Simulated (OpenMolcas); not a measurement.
**ACPF/6-311G(d,p) run of CH3BN− (SMILES [BH3-]C#N)**

Aim: the energy change on altering one bond length of CH3BN− at ACPF/6-311G**, from 2 runs. 

The calculation is run with OpenMolcas 26.06.

3 further runs of the same task are left out: 1 that didn't finish, 2 set aside as unsound or not needed.

### Step 1. The system as given

The species is CH3BN− (6 atoms), meant as a singlet with charge -1. As SMILES, `[BH3-]C#N`. The shape is that of a GFN2-xTB optimisation.

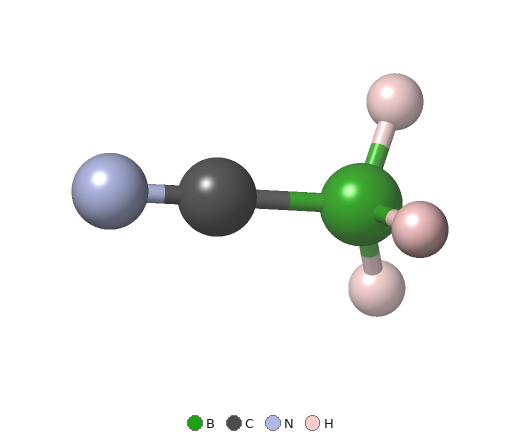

Viewed from a chosen angle; boron green, carbon dark grey, nitrogen light blue, hydrogen pink.

### Step 2. A single-point energy at ACPF/6-311G(d,p)

The input, calc.input:

```
&GATEWAY
Coord
6
angstrom
B       -0.274220       0.361640      -0.245060
C        0.552190      -0.729680       0.493070
N        1.168130      -1.542260       1.043470
H       -1.344600      -0.122440      -0.588070
H        0.356920       0.734400      -1.225380
H       -0.458410       1.298330       0.521960
Basis=6-311G**
Group=NoSym
&SEWARD
&SCF
Charge=-1
PrOrbitals=1 1
&MOTRA
Frozen=3
&GUGA
Electrons=16
Spin=1
Inactive=8
Active=0
CIAll=1
&CPF
ACPF
```

Command:

```console
$ export MOLCAS_MEM=1860
$ pymolcas calc.input > calc.log
```

Log:

```text
--- Start Module: gateway ---
[...]
--- Stop Module: gateway /rc=_RC_ALL_IS_WELL_ ---
[...]
      Basis functions           72
[...]
       Convergence after  13 Iterations
[...]
::    Total SCF energy                               -118.8003286938
[...]
      Total spin, S                                     0.0000000000
[...]
      *** WARNING: Default frozen orbitals is overwritten by user input.
      *** Default values:   3
[...]
--- Start Module: guga ---
[...]
--- Stop Module: guga /rc=_RC_ALL_IS_WELL_ ---
--- Start Module: cpf ---
[...]
      Active orbitals                            0       0
[...]
      Spin quantum number                      0.0
[...]
     FINAL ACPF ENERGY        -119.24533001
     FINAL CORRELATION ENERGY   -0.44500132  REFERENCE ENERGY    -118.80032869
[...]
      Title:  ACPF natural orbitals
[...]
      Total electronic charge=   22.000000
      Total            charge=   -1.000000
[...]
      Dipole Moment (debye):
      Origin of the operator (angstrom)=    0.4623   -0.6106    0.4129
                   X=  1.0944E+00               Y= -1.4478E+00               Z=  9.7665E-01           Total=  2.0610E+00
      Quadrupole Moment (debye*angstrom):
[...]
--- Stop Module: cpf /rc=_RC_ALL_IS_WELL_ ---
[...]
```

It took 7.2 s on 1 thread of Arm Neoverse V2, shared host; peak memory 0.42 GiB.

### Step 3. The distorted shape

The input, calc.input:

```
* CH3BN ACPF
&GATEWAY
Coord
6
angstrom
B       -0.211131       0.398901      -0.343053
C        0.615279      -0.692419       0.395077
N        1.231219      -1.504999       0.945477
H       -1.281511      -0.085179      -0.686063
H        0.356920       0.734400      -1.225380
H       -0.395321       1.335591       0.423967
Basis = 6-311G**
Group = NoSym
&SEWARD
&SCF
Charge = -1
PrOrbitals = 1 1
&MOTRA
Frozen = 3
&GUGA
Electrons = 16
Spin = 1
Inactive = 8
Active = 0
CIAll = 1
&CPF
ACPF
```

Command:

```console
$ export MOLCAS_MEM=1860
$ pymolcas calc.input > calc.log
```

Log:

```text
--- Start Module: gateway ---
[...]
--- Stop Module: gateway /rc=_RC_ALL_IS_WELL_ ---
[...]
      Basis functions           72
[...]
       Convergence after  13 Iterations
[...]
::    Total SCF energy                               -118.7931904856
[...]
      Total spin, S                                     0.0000000000
[...]
      *** WARNING: Default frozen orbitals is overwritten by user input.
      *** Default values:   3
[...]
--- Start Module: guga ---
[...]
--- Stop Module: guga /rc=_RC_ALL_IS_WELL_ ---
--- Start Module: cpf ---
[...]
      Active orbitals                            0       0
[...]
      Spin quantum number                      0.0
[...]
     FINAL ACPF ENERGY        -119.23819760
     FINAL CORRELATION ENERGY   -0.44500711  REFERENCE ENERGY    -118.79319049
[...]
      Title:  ACPF natural orbitals
[...]
      Total electronic charge=   22.000000
      Total            charge=   -1.000000
[...]
      Dipole Moment (debye):
      Origin of the operator (angstrom)=    0.5238   -0.5743    0.3173
                   X=  1.2122E+00               Y= -1.3462E+00               Z=  7.5251E-01           Total=  1.9616E+00
      Quadrupole Moment (debye*angstrom):
[...]
--- Stop Module: cpf /rc=_RC_ALL_IS_WELL_ ---
[...]
```

It took 7.2 s on 1 thread of Arm Neoverse V2, shared host; peak memory 0.42 GiB.

### Step 4. What came out

Level: ACPF/6-311G**, 3 core orbitals frozen.

| quantity | value |
| --- | --- |
| first shape: total energy | -119.24533 Eh |
| first shape: HOMO energy (Hartree–Fock orbitals) | -5.75 eV |
| first shape: LUMO energy (Hartree–Fock orbitals) | 10.01 eV |
| first shape: HOMO–LUMO gap (to an unbound level, set by the basis) | 15.76 eV |
| first shape: correlation energy (3 core orbitals frozen) | -445.0 mEh |
| distorted shape: total energy | -119.23820 Eh |
| distorted shape: HOMO energy (Hartree–Fock orbitals) | -5.66 eV |
| distorted shape: LUMO energy (Hartree–Fock orbitals) | 10.05 eV |
| distorted shape: HOMO–LUMO gap (to an unbound level, set by the basis) | 15.71 eV |
| distorted shape: correlation energy (3 core orbitals frozen) | -445.0 mEh |
| energy change with the B1–H5 bond shortened from 1.224 to 1.102 Å | 0.194 eV |

In words: With the B1–H5 bond shortened from 1.224 to 1.102 Å the energy rises by 0.19 eV (4.5 kcal/mol). The first shape isn't relaxed at this level, so the change isn't measured from a minimum. Mulliken charges (distorted shape) of the mean-field density run from -0.49 on N3 to +0.04 on B1; they depend strongly on the basis.
